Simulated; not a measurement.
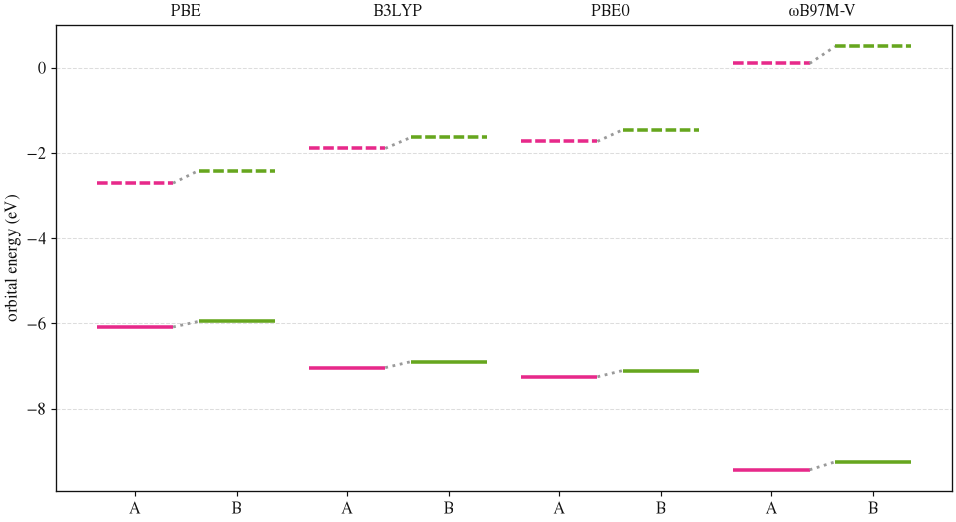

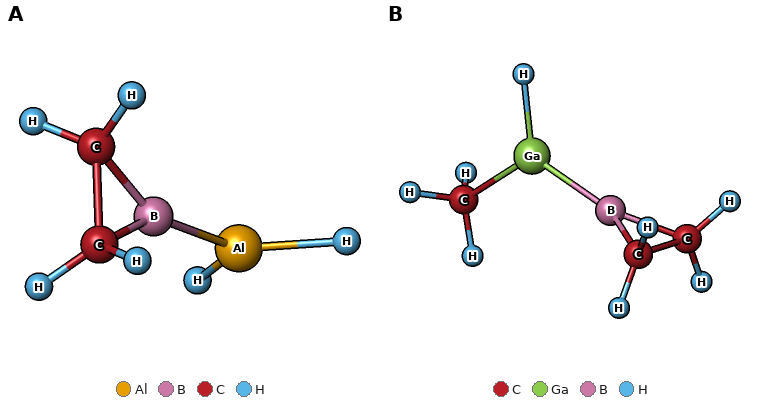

One change: A, C₂H₆AlB (SMILES [AlH2][B]1CC1), becomes B, C₃H₈BGa (SMILES [CH3][GaH][B]1CC1). AlH₂ on B is replaced by CH₄Ga (bound through Ga). HOMO (solid) and LUMO (dashed) computed in def2-TZVPP at PBE0-D4/def2-TZVP geometries, both minima by their frequencies, gas phase. Empty levels above zero depend strongly on the basis.

### What does the change do to HOMO and LUMO?

PBE: the HOMO rises by 0.13 eV, the LUMO rises by 0.29 eV, and the separation goes from 3.38 to 3.54 eV. B3LYP: the HOMO rises by 0.14 eV, the LUMO rises by 0.26 eV, and the separation goes from 5.15 to 5.26 eV. PBE0: the HOMO rises by 0.15 eV, the LUMO rises by 0.27 eV, and the separation goes from 5.52 to 5.65 eV. ωB97M-V: the HOMO rises by 0.19 eV, the LUMO rises by 0.40 eV, and the separation goes from 9.54 to 9.75 eV.

### Do the functionals agree on the effect?

They agree on the direction for both levels; the HOMO shift lies between 0.13 and 0.19 eV and the LUMO shift between 0.26 and 0.40 eV, while the separations themselves differ by up to 6.2 eV between functionals.

Caveats: one conformer of each flexible molecule.
